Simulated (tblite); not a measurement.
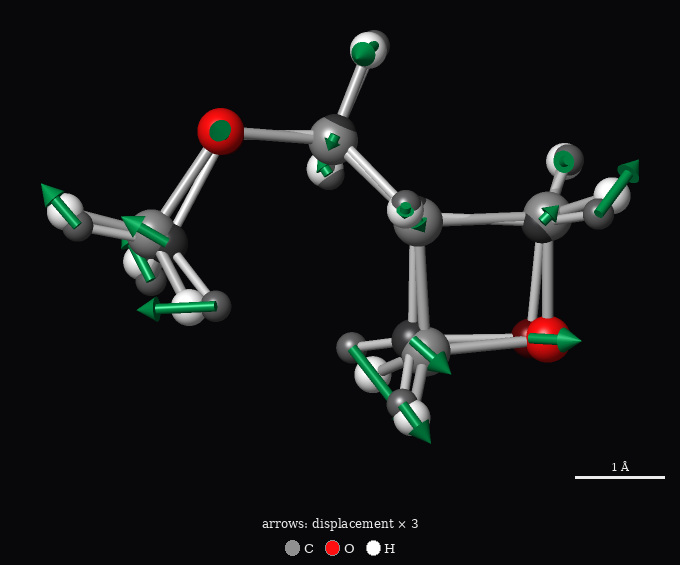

A relaxation of C₅H₁₀O₂. The starting structure is drawn faded, the final one solid; green arrows show the displacements, magnified 3 times. The two geometries are superimposed by the best rigid fit.

A ball-and-stick model, seen at a tilt.

All numbers below come from GFN2-xTB geometry optimisation, gas phase (tblite). 

Question: What did the optimiser do to the structure, and how much energy did it gain?

Answer: An H atom moves most after the best rigid fit: 0.39 Å. Largest moves by element: H 0.39 Å, O 0.23 Å, C 0.21 Å. Among the contacts that change: C–O 1.351 → 1.406 Å, C–C 1.496 → 1.536 Å, C–O 1.389 → 1.428 Å, C–H 1.132 → 1.093 Å. Among the angles between lasting bonds that change: O–C–H 115.2° → 104.8°, C–C–H 106.8° → 116.2°, H–C–H 117.3° → 109.5°. The energy falls by 64.5 kJ/mol in 65 geometry steps.

Time and hardware: the GFN2-xTB geometry optimisation behind this (17 atoms in its input) took 0.91 s of wall time on one thread of Intel Xeon at 2.5 GHz, with a peak memory of 0.18 GiB. The host was shared with other jobs.
